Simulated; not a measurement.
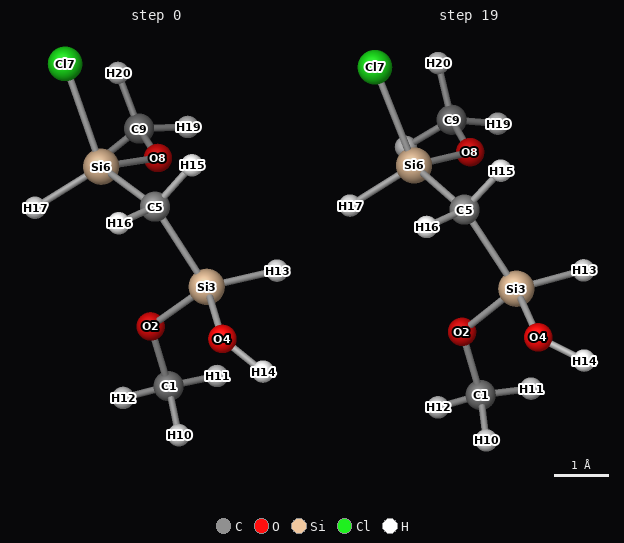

The structure of C₃H₁₁ClO₃Si₂ before (left) and after (right) a relaxation, at one scale.

The picture is a ball-and-stick view, seen from a free direction.

The start comes from PBE-D4/def2-SVP.

Method: RKS PBE0-D4/def2-TZVP.

Input file:
```yaml
crystal:
  periodic: [false, false, false]
  atoms:
    - {symbol: C, position_ang: [-2.078979, -1.068405, -1.471801]}
    - {symbol: O, position_ang: [-1.357669, -0.690484, -0.318708]}
    - {symbol: Si, position_ang: [-0.157618, -1.620566, 0.407057]}
    - {symbol: O, position_ang: [-0.789928, -2.983763, 1.160277]}
    - {symbol: C, position_ang: [0.517606, -0.492017, 1.732828]}
    - {symbol: Si, position_ang: [0.557860, 1.285937, 1.169191]}
    - {symbol: Cl, position_ang: [1.745771, 2.431782, 2.468724]}
    - {symbol: O, position_ang: [1.297098, 1.267210, -0.331550]}
    - {symbol: C, position_ang: [1.547944, 2.421527, -1.111695]}
    - {symbol: H, position_ang: [-2.722438, -1.961229, -1.288622]}
    - {symbol: H, position_ang: [-1.407076, -1.297105, -2.333536]}
    - {symbol: H, position_ang: [-2.742248, -0.230130, -1.773132]}
    - {symbol: H, position_ang: [0.839653, -2.057604, -0.633295]}
    - {symbol: H, position_ang: [-0.857286, -3.780965, 0.607616]}
    - {symbol: H, position_ang: [1.542332, -0.806357, 2.021189]}
    - {symbol: H, position_ang: [-0.123921, -0.582814, 2.635286]}
    - {symbol: H, position_ang: [-0.773754, 1.970700, 1.140042]}
    - {symbol: H, position_ang: [0.604112, 2.927100, -1.421389]}
    - {symbol: H, position_ang: [2.092050, 2.115867, -2.028649]}
    - {symbol: H, position_ang: [2.174588, 3.160817, -0.563532]}
basis:
  gaussian: {orbitals: def2-TZVP}
hamiltonian: {xc: pbe0, dispersion: d4}
relax: {f_tol: 0.005, max_steps: 150}
```

**What changed between the two?**

The atom that moves furthest after the best rigid fit is H11 (0.30 Å). By element the largest moves are H 0.30 Å, C 0.20 Å, O 0.14 Å, Si 0.10 Å, Cl 0.09 Å. Among the contacts that change: O2–Si3 1.683 → 1.638 Å, Si6–O8 1.673 → 1.632 Å, Si3–O4 1.681 → 1.646 Å, Si6–Cl7 2.101 → 2.071 Å. Over 19 geometry steps the energy falls by 0.159 eV. Largest force component: 0.94 eV/Å at the start, 0.0031 eV/Å at the end. The run took about 30 s of wall time on a shared GPU.

Hardware used: one NVIDIA H100 GPU, with 4 threads (processor not recorded). The GPU was shared, and the program was a development build.
